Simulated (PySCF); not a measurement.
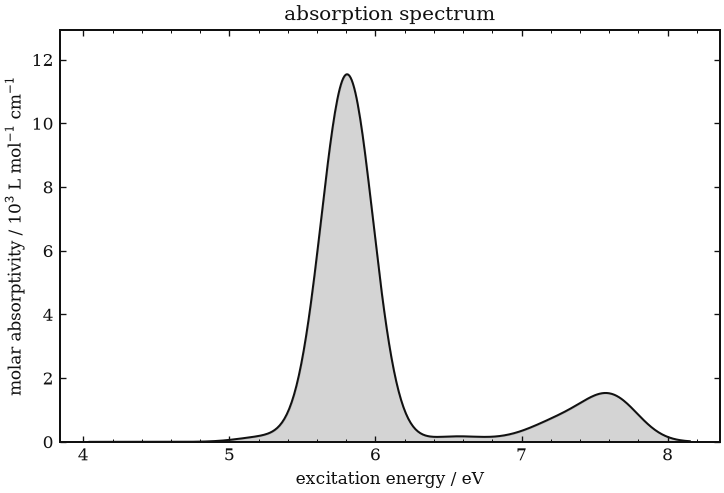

Computed absorption of C₄H₆BF₃Si, SMILES FC[SiH2]CC#CB(F)F. Vertical TDDFT excitations, PBE0/def2-SVPD, PySCF, at a GFN2-xTB geometry (no frequency check), gas phase. The lowest 8 singlet states are shown; each is broadened by a Gaussian of 1/e half-width 0.25 eV.

### Does any vertical transition fall in the visible?

No singlet lies below 3.1 eV (beyond 400 nm), so at this level no vertical transition falls in the visible.

### Where is the lowest singlet, and is it bright?

S1 lies at 5.24 eV (236 nm) with f = 0.002, mainly HOMO−1 → LUMO (79 %); it is dark or nearly so.

### List the transitions behind the spectrum.

```csv
state,E (eV),λ (nm),f,main character
S1,5.24,236,0.002,HOMO−1 → LUMO (79 %)
S2,5.81,214,0.178,HOMO → LUMO (63 %)
S3,6.54,190,0.002,HOMO → LUMO+2 (60 %)
S4,6.79,183,0.001,HOMO−2 → LUMO (94 %)
S5,7.03,176,0.002,HOMO → LUMO+1 (88 %)
S6,7.25,171,0.007,HOMO−1 → LUMO+1 (89 %)
S7,7.49,165,0.009,HOMO → LUMO+3 (39 %)
S8,7.65,162,0.016,HOMO−2 → LUMO+1 (54 %)
```

Known limits of this run: the tight-binding geometry is rougher than a DFT one and adds to the error; one conformer of a flexible molecule; core orbitals are frozen in the response.

Timing: the TDDFT PBE0/def2-SVPD run behind this (15 atoms in its input) took 99 s (wall time) on one thread of Arm Neoverse N1, with a peak memory of 0.95 GiB. The host was shared, so the time is rough.
